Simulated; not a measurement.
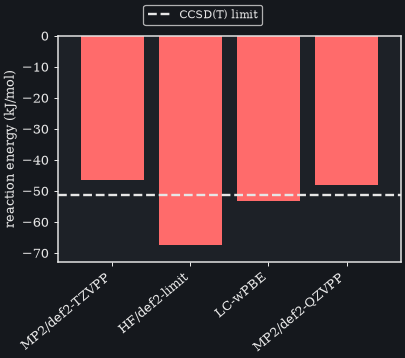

Electronic reaction energy of CH₆SeSn ([CH3][SnH2][SeH]) + SiHSeCl₃ (Cl[Si](Cl)(Cl)[SeH]) → SnH₄Se₂ ([SeH][SnH2][SeH]) + CH₃Cl₃Si (C[Si](Cl)(Cl)Cl) (SMILES in brackets) at several levels (functionals in def2-TZVPP unless a basis is named), isolated molecules at PBE0-D4 triple-zeta geometries, minima by their frequencies, no zero-point or thermal terms. The line is frozen-core CCSD(T) at the basis limit (MP2 extrapolated from triple and quadruple zeta, plus CCSD(T) less MP2 in a smaller set). The distance of MP2/def2-TZVPP and MP2/def2-QZVPP to the limit includes basis error. Core potentials past Kr.

Q: What do zero-point energy and temperature add?

A: Zero-point change 0.9 kJ/mol; at 298.15 K and 1 bar the CCSD(T) limit plus thermal terms gives an enthalpy of reaction of −50.4 and a free energy of −50.0 kJ/mol (harmonic PBE0-D4 modes, ideal gas).

Q: Give the values.

A:
| level | kJ/mol | less CCSD(T) limit |
| --- | --- | --- |
| MP2/def2-TZVPP | −46.5 | 4.7 |
| HF/def2-limit | −67.6 | −16.3 |
| LC-wPBE | −53.1 | −1.9 |
| MP2/def2-QZVPP | −47.9 | 3.4 |
| CCSD(T) limit | −51.3 | 0.0 |

Caveats: no scalar relativity up to krypton; outer-core shells are correlated without core-valence functions, which makes the correlated values less sure; spin-orbit coupling is left out, and with Sn it can shift these values.
